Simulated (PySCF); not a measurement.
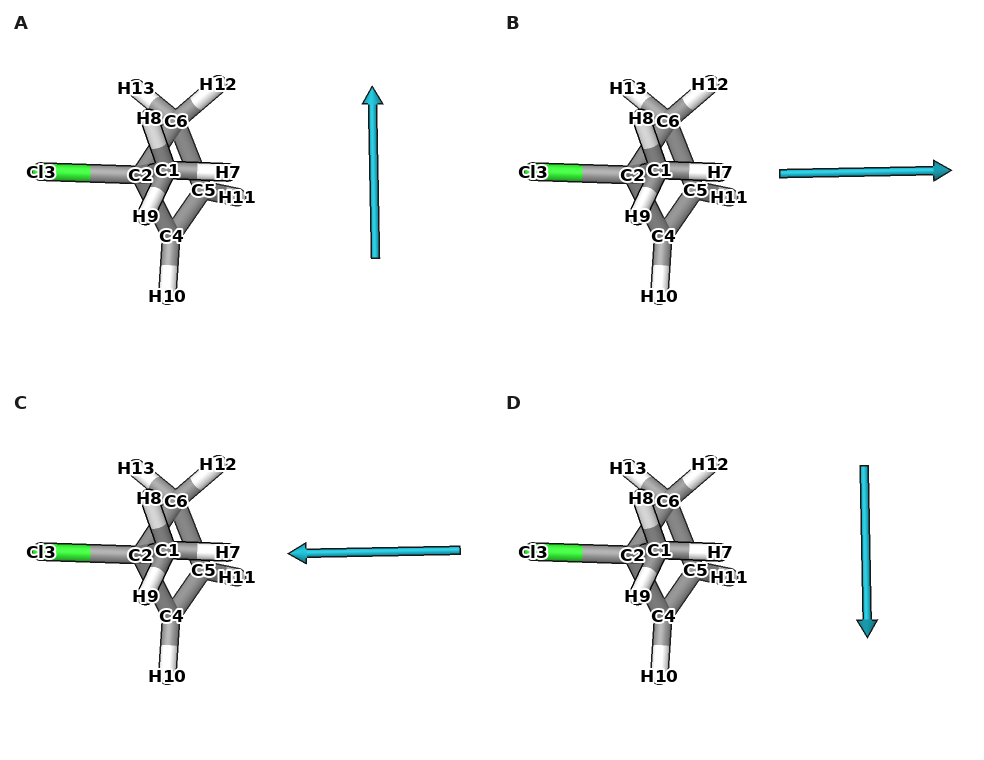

The same molecule four times, each with an arrow. Computed geometry: GFN2-xTB optimisation. No frequency run is at hand to confirm it as a minimum. Method: B3LYP/pcJ-1, gas phase (PySCF 2.14.0).

### Which arrow points along the dipole moment, from the negative to the positive end?

B. The dipole moment is 2.20 D; it points from the side of Cl3 to the side of H11 (the outermost atoms at the two ends).

The B3LYP/pcJ-1 indirect spin-spin coupling run behind this (13 atoms in its input) needed 33 s on one thread (processor not recorded).
